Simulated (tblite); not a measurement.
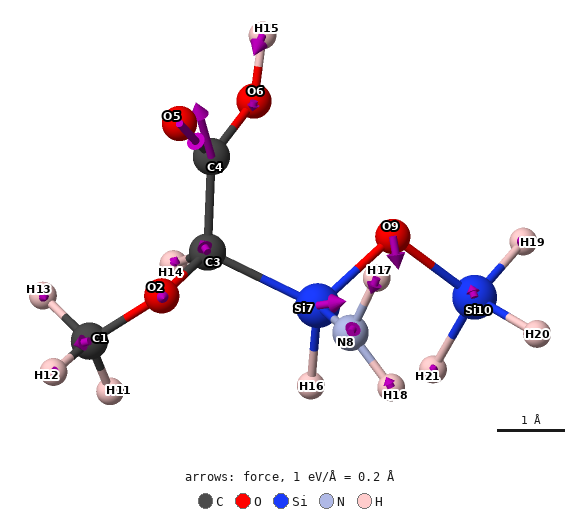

Starting geometry of C3H11NO4Si2 with the computed forces as purple arrows. A ball-and-stick model, seen at a tilt.

Computed with tblite, GFN2-xTB geometry optimisation, gas phase. 

> Is this structure relaxed? If not, where do the atoms go?

It isn't relaxed: the largest force vector, on C4, is 5.27 eV/Å. The final displacements have little in common with the starting forces (cosine between the two patterns 0.19). The largest move after the best rigid fit is that of H11, 1.59 Å. By element the largest moves are H 1.59 Å, O 1.39 Å, Si 0.72 Å, C 0.62 Å, N 0.54 Å. Near-neighbour distances that change, for instance: Si7–Si10 2.795 → 3.186 Å, O9–Si10 1.714 → 1.625 Å, Si7–O9 1.701 → 1.613 Å, Si7–N8 1.790 → 1.714 Å. Among the angles between lasting bonds that change: Si7–O9–Si10 109.9° → 159.4°, C4–O6–H15 126.9° → 109.4°, N8–Si7–H16 110.8° → 120.1°. Among other motions, groups turn about O9–Si10 by about 155°, Si7–O9 by about 130°, O2–C3 by about 60°. The energy falls by 162.5 kJ/mol in 171 geometry steps.

Cost: the GFN2-xTB geometry optimisation behind this (21 atoms in its input) needed 3.4 s on one thread of Arm Neoverse N1, with a peak memory of 0.18 GiB. The host was shared with other jobs.
